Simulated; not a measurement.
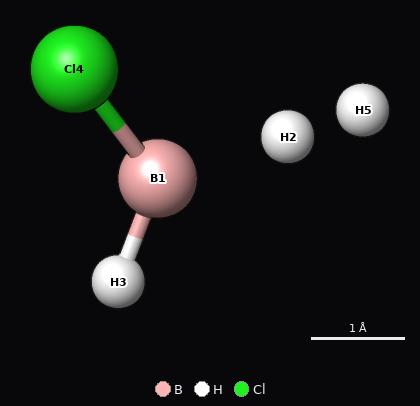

*The input geometry (ball-and-stick view, seen at a tilt; atoms are numbered from 1 in the order of the input).*

**Molecular dynamics, with input and output: BH₃Cl (part 1 of 5)**

BH₃Cl, multiplicity 2, computed with UKS PBE0-D4/def2-SVP.

It belongs to a series of runs on one base structure; here: dynamics from the highest image of the converged band. Figures and captions count atoms from 1; the log counts them from 0 in places.

**What the program printed**
```
Engine: dft, x86_64-unknown-linux-gnu
Functional definition: PBE0
  parameter a = 0.25
  parameter kappa = 0.804
  parameter beta = 0.06672455060314922
  exchange = (1 - a)*pbe_x(kappa = kappa, mu = beta*pi^2/3) + a*exact_x
  correlation = pbe_c(beta = beta)
497 factors; integrals over basis functions are off by at most 3.9e-4 eV
mean field evaluation 1: about -13234.9319 eV, gradient 7.3e0 eV
mean field evaluation 2: about -13235.1541 eV, gradient 6.9e0 eV
mean field evaluation 4: about -13235.4669 eV, gradient 3.2e-1 eV
mean field evaluation 8: about -13235.4887 eV, gradient 3.0e-2 eV
mean field evaluation 16: about -13235.4887 eV, gradient 4.8e-5 eV
mean field -13235.48868725 eV, -486.3952379201 hartree, gradient 4.8e-5 eV, S^2 0.759125; 1 other end points of the search recorded, 0 dependent functions left out
the calculation of the forces begins
reference -13235.48871034 eV, -486.3952387685 hartree; 13, 12 occupied and 34, 35 virtual orbitals, 497 factors
md step     0: t =     0.00 fs  T =   300.0 K  F+E_penalty+E_count = -13235.54628335 eV  E_kin = 0.116334 eV  conserved = -13235.42994935 eV  (36 SCF iters)
these checks for a lower state are left out or cut short: starts, cluster_reference, orbital_swaps, neighbouring_geometries, increment
497 factors; integrals over basis functions are off by at most 3.8e-4 eV
mean field -13235.48639934 eV, -486.3951538407 hartree, gradient 1.8e-5 eV, S^2 0.759169; 0 other end points of the search recorded, 0 dependent functions left out
the calculation of the forces begins
reference -13235.48642240 eV, -486.3951546883 hartree; 13, 12 occupied and 34, 35 virtual orbitals, 497 factors
md step     1: t =     0.50 fs  T =   294.5 K  F+E_penalty+E_count = -13235.54412331 eV  E_kin = 0.114195 eV  conserved = -13235.42992798 eV  (29 SCF iters)
[... from here on the SCF iterations and repeated set-up lines of each step are left out, up to the last step ...]
md step     2: t =     1.00 fs  T =   279.2 K  F+E_penalty+E_count = -13235.53811843 eV  E_kin = 0.108274 eV  conserved = -13235.42984453 eV  (29 SCF iters)
md step     3: t =     1.50 fs  T =   257.6 K  F+E_penalty+E_count = -13235.52961710 eV  E_kin = 0.099902 eV  conserved = -13235.42971475 eV  (29 SCF iters)
md step     4: t =     2.00 fs  T =   234.9 K  F+E_penalty+E_count = -13235.52066957 eV  E_kin = 0.091096 eV  conserved = -13235.42957367 eV  (29 SCF iters)
md step     5: t =     2.50 fs  T =   216.6 K  F+E_penalty+E_count = -13235.51347797 eV  E_kin = 0.084012 eV  conserved = -13235.42946618 eV  (29 SCF iters)
md step     6: t =     3.00 fs  T =   207.0 K  F+E_penalty+E_count = -13235.50970988 eV  E_kin = 0.080281 eV  conserved = -13235.42942871 eV  (29 SCF iters)
md step     7: t =     3.50 fs  T =   207.5 K  F+E_penalty+E_count = -13235.50994540 eV  E_kin = 0.080473 eV  conserved = -13235.42947268 eV  (29 SCF iters)
md step     8: t =     4.00 fs  T =   216.4 K  F+E_penalty+E_count = -13235.51350427 eV  E_kin = 0.083925 eV  conserved = -13235.42957929 eV  (29 SCF iters)
md step     9: t =     4.50 fs  T =   229.6 K  F+E_penalty+E_count = -13235.51873139 eV  E_kin = 0.089023 eV  conserved = -13235.42970872 eV  (29 SCF iters)
md step    10: t =     5.00 fs  T =   241.8 K  F+E_penalty+E_count = -13235.52360168 eV  E_kin = 0.093783 eV  conserved = -13235.42981838 eV  (29 SCF iters)
md step    11: t =     5.50 fs  T =   248.8 K  F+E_penalty+E_count = -13235.52637639 eV  E_kin = 0.096498 eV  conserved = -13235.42987855 eV  (29 SCF iters)
md step    12: t =     6.00 fs  T =   248.1 K  F+E_penalty+E_count = -13235.52607241 eV  E_kin = 0.096194 eV  conserved = -13235.42987890 eV  (30 SCF iters)
md step    13: t =     6.50 fs  T =   239.3 K  F+E_penalty+E_count = -13235.52263774 eV  E_kin = 0.092812 eV  conserved = -13235.42982611 eV  (29 SCF iters)
md step    14: t =     7.00 fs  T =   224.7 K  F+E_penalty+E_count = -13235.51686024 eV  E_kin = 0.087123 eV  conserved = -13235.42973752 eV  (29 SCF iters)
md step    15: t =     7.50 fs  T =   207.5 K  F+E_penalty+E_count = -13235.51010220 eV  E_kin = 0.080467 eV  conserved = -13235.42963513 eV  (29 SCF iters)
md step    16: t =     8.00 fs  T =   191.9 K  F+E_penalty+E_count = -13235.50395863 eV  E_kin = 0.074418 eV  conserved = -13235.42954058 eV  (29 SCF iters)
md step    17: t =     8.50 fs  T =   181.7 K  F+E_penalty+E_count = -13235.49992358 eV  E_kin = 0.070454 eV  conserved = -13235.42946987 eV  (29 SCF iters)
md step    18: t =     9.00 fs  T =   179.7 K  F+E_penalty+E_count = -13235.49913477 eV  E_kin = 0.069703 eV  conserved = -13235.42943171 eV  (29 SCF iters)
md step    19: t =     9.50 fs  T =   187.7 K  F+E_penalty+E_count = -13235.50222461 eV  E_kin = 0.072796 eV  conserved = -13235.42942864 eV  (30 SCF iters)
md step    20: t =    10.00 fs  T =   205.8 K  F+E_penalty+E_count = -13235.50926622 eV  E_kin = 0.079807 eV  conserved = -13235.42945919 eV  (29 SCF iters)
md step    21: t =    10.50 fs  T =   232.8 K  F+E_penalty+E_count = -13235.51978917 eV  E_kin = 0.090270 eV  conserved = -13235.42951883 eV  (29 SCF iters)
md step    22: t =    11.00 fs  T =   266.3 K  F+E_penalty+E_count = -13235.53285160 eV  E_kin = 0.103252 eV  conserved = -13235.42959976 eV  (29 SCF iters)
md step    23: t =    11.50 fs  T =   303.0 K  F+E_penalty+E_count = -13235.54717033 eV  E_kin = 0.117480 eV  conserved = -13235.42969010 eV  (29 SCF iters)
md step    24: t =    12.00 fs  T =   339.2 K  F+E_penalty+E_count = -13235.56131775 eV  E_kin = 0.131545 eV  conserved = -13235.42977320 eV  (40 SCF iters)
md step    25: t =    12.50 fs  T =   371.8 K  F+E_penalty+E_count = -13235.57398765 eV  E_kin = 0.144158 eV  conserved = -13235.42982951 eV  (29 SCF iters)
md step    26: t =    13.00 fs  T =   398.3 K  F+E_penalty+E_count = -13235.58430202 eV  E_kin = 0.154461 eV  conserved = -13235.42984055 eV  (29 SCF iters, 3 dispersion substeps)
md step    27: t =    13.50 fs  T =   418.5 K  F+E_penalty+E_count = -13235.59209033 eV  E_kin = 0.162294 eV  conserved = -13235.42979675 eV  (29 SCF iters, 3 dispersion substeps)
md step    28: t =    14.00 fs  T =   434.1 K  F+E_penalty+E_count = -13235.59802994 eV  E_kin = 0.168326 eV  conserved = -13235.42970443 eV  (29 SCF iters, 3 dispersion substeps)
md step    29: t =    14.50 fs  T =   448.6 K  F+E_penalty+E_count = -13235.60353779 eV  E_kin = 0.173949 eV  conserved = -13235.42958918 eV  (29 SCF iters, 3 dispersion substeps)
md step    30: t =    15.00 fs  T =   466.5 K  F+E_penalty+E_count = -13235.61037084 eV  E_kin = 0.180880 eV  conserved = -13235.42949081 eV  (28 SCF iters, 3 dispersion substeps)
md step    31: t =    15.50 fs  T =   491.5 K  F+E_penalty+E_count = -13235.62002330 eV  E_kin = 0.190575 eV  conserved = -13235.42944839 eV  (28 SCF iters, 3 dispersion substeps)
md step    32: t =    16.00 fs  T =   525.2 K  F+E_penalty+E_count = -13235.63314259 eV  E_kin = 0.203660 eV  conserved = -13235.42948293 eV  (28 SCF iters, 3 dispersion substeps)
md step    33: t =    16.50 fs  T =   566.4 K  F+E_penalty+E_count = -13235.64921825 eV  E_kin = 0.219631 eV  conserved = -13235.42958729 eV  (28 SCF iters, 3 dispersion substeps)
md step    34: t =    17.00 fs  T =   611.1 K  F+E_penalty+E_count = -13235.66669056 eV  E_kin = 0.236961 eV  conserved = -13235.42972963 eV  (28 SCF iters, 3 dispersion substeps)
md step    35: t =    17.50 fs  T =   653.9 K  F+E_penalty+E_count = -13235.68342868 eV  E_kin = 0.253561 eV  conserved = -13235.42986761 eV  (28 SCF iters, 3 dispersion substeps)
md step    36: t =    18.00 fs  T =   689.6 K  F+E_penalty+E_count = -13235.69737008 eV  E_kin = 0.267405 eV  conserved = -13235.42996470 eV  (28 SCF iters, 3 dispersion substeps)
md step    37: t =    18.50 fs  T =   714.5 K  F+E_penalty+E_count = -13235.70707936 eV  E_kin = 0.277079 eV  conserved = -13235.43000067 eV  (28 SCF iters, 3 dispersion substeps)
md step    38: t =    19.00 fs  T =   727.5 K  F+E_penalty+E_count = -13235.71206572 eV  E_kin = 0.282092 eV  conserved = -13235.42997374 eV  (28 SCF iters, 3 dispersion substeps)
md step    39: t =    19.50 fs  T =   729.6 K  F+E_penalty+E_count = -13235.71281571 eV  E_kin = 0.282918 eV  conserved = -13235.42989796 eV  (28 SCF iters, 3 dispersion substeps)
md step    40: t =    20.00 fs  T =   724.1 K  F+E_penalty+E_count = -13235.71058160 eV  E_kin = 0.280785 eV  conserved = -13235.42979664 eV  (28 SCF iters, 3 dispersion substeps)
md step    41: t =    20.50 fs  T =   715.1 K  F+E_penalty+E_count = -13235.70701661 eV  E_kin = 0.277320 eV  conserved = -13235.42969612 eV  (28 SCF iters, 3 dispersion substeps)
md step    42: t =    21.00 fs  T =   707.0 K  F+E_penalty+E_count = -13235.70376327 eV  E_kin = 0.274145 eV  conserved = -13235.42961829 eV  (28 SCF iters, 3 dispersion substeps)
md step    43: t =    21.50 fs  T =   702.8 K  F+E_penalty+E_count = -13235.70210746 eV  E_kin = 0.272532 eV  conserved = -13235.42957504 eV  (27 SCF iters, 3 dispersion substeps)
md step    44: t =    22.00 fs  T =   704.6 K  F+E_penalty+E_count = -13235.70278176 eV  E_kin = 0.273214 eV  conserved = -13235.42956784 eV  (28 SCF iters, 3 dispersion substeps)
md step    45: t =    22.50 fs  T =   712.6 K  F+E_penalty+E_count = -13235.70593531 eV  E_kin = 0.276345 eV  conserved = -13235.42959058 eV  (28 SCF iters, 3 dispersion substeps)
md step    46: t =    23.00 fs  T =   726.2 K  F+E_penalty+E_count = -13235.71122220 eV  E_kin = 0.281587 eV  conserved = -13235.42963493 eV  (27 SCF iters, 3 dispersion substeps)
md step    47: t =    23.50 fs  T =   743.3 K  F+E_penalty+E_count = -13235.71792802 eV  E_kin = 0.288234 eV  conserved = -13235.42969411 eV  (27 SCF iters, 3 dispersion substeps)
md step    48: t =    24.00 fs  T =   761.6 K  F+E_penalty+E_count = -13235.72507985 eV  E_kin = 0.295317 eV  conserved = -13235.42976271 eV  (28 SCF iters, 3 dispersion substeps)
md step    49: t =    24.50 fs  T =   778.0 K  F+E_penalty+E_count = -13235.73154093 eV  E_kin = 0.301708 eV  conserved = -13235.42983300 eV  (28 SCF iters, 3 dispersion substeps)
md step    50: t =    25.00 fs  T =   789.7 K  F+E_penalty+E_count = -13235.73613629 eV  E_kin = 0.306244 eV  conserved = -13235.42989259 eV  (27 SCF iters, 3 dispersion substeps)
md step    51: t =    25.50 fs  T =   794.1 K  F+E_penalty+E_count = -13235.73785205 eV  E_kin = 0.307928 eV  conserved = -13235.42992383 eV  (27 SCF iters, 3 dispersion substeps)
md step    52: t =    26.00 fs  T =   789.6 K  F+E_penalty+E_count = -13235.73611070 eV  E_kin = 0.306202 eV  conserved = -13235.42990842 eV  (28 SCF iters, 3 dispersion substeps)
md step    53: t =    26.50 fs  T =   776.8 K  F+E_penalty+E_count = -13235.73105114 eV  E_kin = 0.301215 eV  conserved = -13235.42983630 eV  (30 SCF iters, 3 dispersion substeps)
md step    54: t =    27.00 fs  T =   758.1 K  F+E_penalty+E_count = -13235.72368007 eV  E_kin = 0.293965 eV  conserved = -13235.42971523 eV  (27 SCF iters, 3 dispersion substeps)
md step    55: t =    27.50 fs  T =   738.0 K  F+E_penalty+E_count = -13235.71575262 eV  E_kin = 0.286177 eV  conserved = -13235.42957522 eV  (27 SCF iters, 3 dispersion substeps)
md step    56: t =    28.00 fs  T =   721.7 K  F+E_penalty+E_count = -13235.70932043 eV  E_kin = 0.279858 eV  conserved = -13235.42946194 eV  (27 SCF iters, 3 dispersion substeps)
md step    57: t =    28.50 fs  T =   713.4 K  F+E_penalty+E_count = -13235.70604981 eV  E_kin = 0.276632 eV  conserved = -13235.42941830 eV  (28 SCF iters, 3 dispersion substeps)
md step    58: t =    29.00 fs  T =   714.6 K  F+E_penalty+E_count = -13235.70658498 eV  E_kin = 0.277122 eV  conserved = -13235.42946259 eV  (27 SCF iters, 3 dispersion substeps)
md step    59: t =    29.50 fs  T =   723.9 K  F+E_penalty+E_count = -13235.71027626 eV  E_kin = 0.280699 eV  conserved = -13235.42957753 eV  (28 SCF iters, 3 dispersion substeps)
md step    60: t =    30.00 fs  T =   736.8 K  F+E_penalty+E_count = -13235.71543604 eV  E_kin = 0.285718 eV  conserved = -13235.42971802 eV  (28 SCF iters, 3 dispersion substeps)
md step    61: t =    30.50 fs  T =   748.3 K  F+E_penalty+E_count = -13235.72000873 eV  E_kin = 0.290175 eV  conserved = -13235.42983346 eV  (27 SCF iters, 3 dispersion substeps)
md step    62: t =    31.00 fs  T =   754.1 K  F+E_penalty+E_count = -13235.72232825 eV  E_kin = 0.292438 eV  conserved = -13235.42988988 eV  (28 SCF iters, 3 dispersion substeps)
md step    63: t =    31.50 fs  T =   752.4 K  F+E_penalty+E_count = -13235.72163182 eV  E_kin = 0.291752 eV  conserved = -13235.42988021 eV  (27 SCF iters, 3 dispersion substeps)
md step    64: t =    32.00 fs  T =   743.6 K  F+E_penalty+E_count = -13235.71817052 eV  E_kin = 0.288350 eV  conserved = -13235.42982031 eV  (27 SCF iters, 3 dispersion substeps)
md step    65: t =    32.50 fs  T =   730.4 K  F+E_penalty+E_count = -13235.71296810 eV  E_kin = 0.283231 eV  conserved = -13235.42973693 eV  (27 SCF iters, 3 dispersion substeps)
md step    66: t =    33.00 fs  T =   716.3 K  F+E_penalty+E_count = -13235.70740650 eV  E_kin = 0.277751 eV  conserved = -13235.42965565 eV  (28 SCF iters, 3 dispersion substeps)
md step    67: t =    33.50 fs  T =   704.6 K  F+E_penalty+E_count = -13235.70282737 eV  E_kin = 0.273235 eV  conserved = -13235.42959242 eV  (28 SCF iters, 3 dispersion substeps)
md step    68: t =    34.00 fs  T =   698.1 K  F+E_penalty+E_count = -13235.70027484 eV  E_kin = 0.270723 eV  conserved = -13235.42955213 eV  (28 SCF iters, 3 dispersion substeps)
md step    69: t =    34.50 fs  T =   698.5 K  F+E_penalty+E_count = -13235.70040967 eV  E_kin = 0.270875 eV  conserved = -13235.42953466 eV  (27 SCF iters, 3 dispersion substeps)
md step    70: t =    35.00 fs  T =   706.6 K  F+E_penalty+E_count = -13235.70352662 eV  E_kin = 0.273993 eV  conserved = -13235.42953381 eV  (27 SCF iters, 3 dispersion substeps)
md step    71: t =    35.50 fs  T =   722.2 K  F+E_penalty+E_count = -13235.70960404 eV  E_kin = 0.280051 eV  conserved = -13235.42955320 eV  (28 SCF iters, 3 dispersion substeps)
md step    72: t =    36.00 fs  T =   744.4 K  F+E_penalty+E_count = -13235.71827022 eV  E_kin = 0.288671 eV  conserved = -13235.42959930 eV  (28 SCF iters, 3 dispersion substeps)
md step    73: t =    36.50 fs  T =   771.2 K  F+E_penalty+E_count = -13235.72871655 eV  E_kin = 0.299040 eV  conserved = -13235.42967633 eV  (28 SCF iters, 3 dispersion substeps)
md step    74: t =    37.00 fs  T =   799.1 K  F+E_penalty+E_count = -13235.73965020 eV  E_kin = 0.309873 eV  conserved = -13235.42977686 eV  (28 SCF iters, 3 dispersion substeps)
md step    75: t =    37.50 fs  T =   824.0 K  F+E_penalty+E_count = -13235.74942359 eV  E_kin = 0.319545 eV  conserved = -13235.42987855 eV  (29 SCF iters, 3 dispersion substeps)
md step    76: t =    38.00 fs  T =   841.8 K  F+E_penalty+E_count = -13235.75639036 eV  E_kin = 0.326441 eV  conserved = -13235.42994925 eV  (28 SCF iters, 3 dispersion substeps)
md step    77: t =    38.50 fs  T =   849.5 K  F+E_penalty+E_count = -13235.75939667 eV  E_kin = 0.329436 eV  conserved = -13235.42996106 eV  (28 SCF iters, 3 dispersion substeps)
md step    78: t =    39.00 fs  T =   846.6 K  F+E_penalty+E_count = -13235.75820503 eV  E_kin = 0.328302 eV  conserved = -13235.42990268 eV  (28 SCF iters, 3 dispersion substeps)
md step    79: t =    39.50 fs  T =   835.2 K  F+E_penalty+E_count = -13235.75365779 eV  E_kin = 0.323871 eV  conserved = -13235.42978653 eV  (27 SCF iters, 3 dispersion substeps)
md step    80: t =    40.00 fs  T =   819.6 K  F+E_penalty+E_count = -13235.74747643 eV  E_kin = 0.317829 eV  conserved = -13235.42964698 eV  (28 SCF iters, 3 dispersion substeps)
md step    81: t =    40.50 fs  T =   805.1 K  F+E_penalty+E_count = -13235.74172837 eV  E_kin = 0.312198 eV  conserved = -13235.42953014 eV  (28 SCF iters, 3 dispersion substeps)
md step    82: t =    41.00 fs  T =   796.0 K  F+E_penalty+E_count = -13235.73812985 eV  E_kin = 0.308654 eV  conserved = -13235.42947580 eV  (27 SCF iters, 3 dispersion substeps)
md step    83: t =    41.50 fs  T =   794.1 K  F+E_penalty+E_count = -13235.73745341 eV  E_kin = 0.307953 eV  conserved = -13235.42950006 eV  (28 SCF iters, 3 dispersion substeps)
md step    84: t =    42.00 fs  T =   798.7 K  F+E_penalty+E_count = -13235.73929508 eV  E_kin = 0.309707 eV  conserved = -13235.42958812 eV  (28 SCF iters, 3 dispersion substeps)
md step    85: t =    42.50 fs  T =   806.1 K  F+E_penalty+E_count = -13235.74230239 eV  E_kin = 0.312600 eV  conserved = -13235.42970272 eV  (28 SCF iters, 3 dispersion substeps)
md step    86: t =    43.00 fs  T =   812.1 K  F+E_penalty+E_count = -13235.74473581 eV  E_kin = 0.314932 eV  conserved = -13235.42980333 eV  (27 SCF iters, 3 dispersion substeps)
md step    87: t =    43.50 fs  T =   812.9 K  F+E_penalty+E_count = -13235.74507838 eV  E_kin = 0.315214 eV  conserved = -13235.42986424 eV  (28 SCF iters, 3 dispersion substeps)
md step    88: t =    44.00 fs  T =   806.0 K  F+E_penalty+E_count = -13235.74243139 eV  E_kin = 0.312552 eV  conserved = -13235.42987951 eV  (28 SCF iters, 3 dispersion substeps)
md step    89: t =    44.50 fs  T =   791.1 K  F+E_penalty+E_count = -13235.73661563 eV  E_kin = 0.306760 eV  conserved = -13235.42985595 eV  (28 SCF iters, 3 dispersion substeps)
md step    90: t =    45.00 fs  T =   769.2 K  F+E_penalty+E_count = -13235.72807729 eV  E_kin = 0.298274 eV  conserved = -13235.42980285 eV  (28 SCF iters, 3 dispersion substeps)
md step    91: t =    45.50 fs  T =   742.7 K  F+E_penalty+E_count = -13235.71774597 eV  E_kin = 0.288018 eV  conserved = -13235.42972767 eV  (28 SCF iters, 3 dispersion substeps)
md step    92: t =    46.00 fs  T =   715.0 K  F+E_penalty+E_count = -13235.70690796 eV  E_kin = 0.277269 eV  conserved = -13235.42963905 eV  (28 SCF iters, 3 dispersion substeps)
md step    93: t =    46.50 fs  T =   689.8 K  F+E_penalty+E_count = -13235.69705807 eV  E_kin = 0.267508 eV  conserved = -13235.42955015 eV  (28 SCF iters, 3 dispersion substeps)
md step    94: t =    47.00 fs  T =   671.0 K  F+E_penalty+E_count = -13235.68967843 eV  E_kin = 0.260200 eV  conserved = -13235.42947864 eV  (28 SCF iters, 3 dispersion substeps)
md step    95: t =    47.50 fs  T =   661.5 K  F+E_penalty+E_count = -13235.68595019 eV  E_kin = 0.256508 eV  conserved = -13235.42944203 eV  (28 SCF iters, 3 dispersion substeps)
md step    96: t =    48.00 fs  T =   662.8 K  F+E_penalty+E_count = -13235.68647188 eV  E_kin = 0.257020 eV  conserved = -13235.42945148 eV  (29 SCF iters, 3 dispersion substeps)
md step    97: t =    48.50 fs  T =   674.5 K  F+E_penalty+E_count = -13235.69108066 eV  E_kin = 0.261573 eV  conserved = -13235.42950742 eV  (28 SCF iters, 3 dispersion substeps)
md step    98: t =    49.00 fs  T =   694.3 K  F+E_penalty+E_count = -13235.69884756 eV  E_kin = 0.269249 eV  conserved = -13235.42959827 eV  (28 SCF iters, 3 dispersion substeps)
md step    99: t =    49.50 fs  T =   718.4 K  F+E_penalty+E_count = -13235.70826581 eV  E_kin = 0.278563 eV  conserved = -13235.42970303 eV  (28 SCF iters, 3 dispersion substeps)
md step   100: t =    50.00 fs  T =   742.2 K  F+E_penalty+E_count = -13235.71759015 eV  E_kin = 0.287793 eV  conserved = -13235.42979716 eV  (28 SCF iters, 3 dispersion substeps)
md step   101: t =    50.50 fs  T =   761.7 K  F+E_penalty+E_count = -13235.72523378 eV  E_kin = 0.295375 eV  conserved = -13235.42985912 eV  (28 SCF iters, 3 dispersion substeps)
md step   102: t =    51.00 fs  T =   774.2 K  F+E_penalty+E_count = -13235.73011410 eV  E_kin = 0.300238 eV  conserved = -13235.42987597 eV  (28 SCF iters, 3 dispersion substeps)
md step   103: t =    51.50 fs  T =   778.8 K  F+E_penalty+E_count = -13235.73186452 eV  E_kin = 0.302020 eV  conserved = -13235.42984464 eV  (28 SCF iters, 3 dispersion substeps)
md step   104: t =    52.00 fs  T =   776.5 K  F+E_penalty+E_count = -13235.73089011 eV  E_kin = 0.301120 eV  conserved = -13235.42977034 eV  (28 SCF iters, 3 dispersion substeps)
md step   105: t =    52.50 fs  T =   770.1 K  F+E_penalty+E_count = -13235.72828476 eV  E_kin = 0.298618 eV  conserved = -13235.42966651 eV  (27 SCF iters, 3 dispersion substeps)
md step   106: t =    53.00 fs  T =   763.5 K  F+E_penalty+E_count = -13235.72561560 eV  E_kin = 0.296059 eV  conserved = -13235.42955646 eV  (28 SCF iters, 3 dispersion substeps)
md step   107: t =    53.50 fs  T =   761.0 K  F+E_penalty+E_count = -13235.72455999 eV  E_kin = 0.295088 eV  conserved = -13235.42947179 eV  (28 SCF iters, 3 dispersion substeps)
md step   108: t =    54.00 fs  T =   765.9 K  F+E_penalty+E_count = -13235.72642469 eV  E_kin = 0.296982 eV  conserved = -13235.42944287 eV  (28 SCF iters, 3 dispersion substeps)
md step   109: t =    54.50 fs  T =   779.3 K  F+E_penalty+E_count = -13235.73168728 eV  E_kin = 0.302203 eV  conserved = -13235.42948471 eV  (27 SCF iters, 3 dispersion substeps)
md step   110: t =    55.00 fs  T =   799.9 K  F+E_penalty+E_count = -13235.73976479 eV  E_kin = 0.310177 eV  conserved = -13235.42958796 eV  (28 SCF iters, 3 dispersion substeps)
md step   111: t =    55.50 fs  T =   823.7 K  F+E_penalty+E_count = -13235.74914230 eV  E_kin = 0.319421 eV  conserved = -13235.42972166 eV  (28 SCF iters, 3 dispersion substeps)
md step   112: t =    56.00 fs  T =   845.8 K  F+E_penalty+E_count = -13235.75782503 eV  E_kin = 0.327978 eV  conserved = -13235.42984703 eV  (28 SCF iters, 3 dispersion substeps)
```

Timing: the PBE0-D4/def2-SVP dynamics run behind this (5 atoms in its input) took 2.2 min of wall time on one thread of Intel Xeon 6975P-C (Granite Rapids), with a peak memory of 0.12 GiB. Command: `dft run input.yaml --threads 1 --pin off --max-ram 2048MiB --backend cpu --events-out ev --progress --plain --runs-dir out`. The host was shared, and the program was a development build.
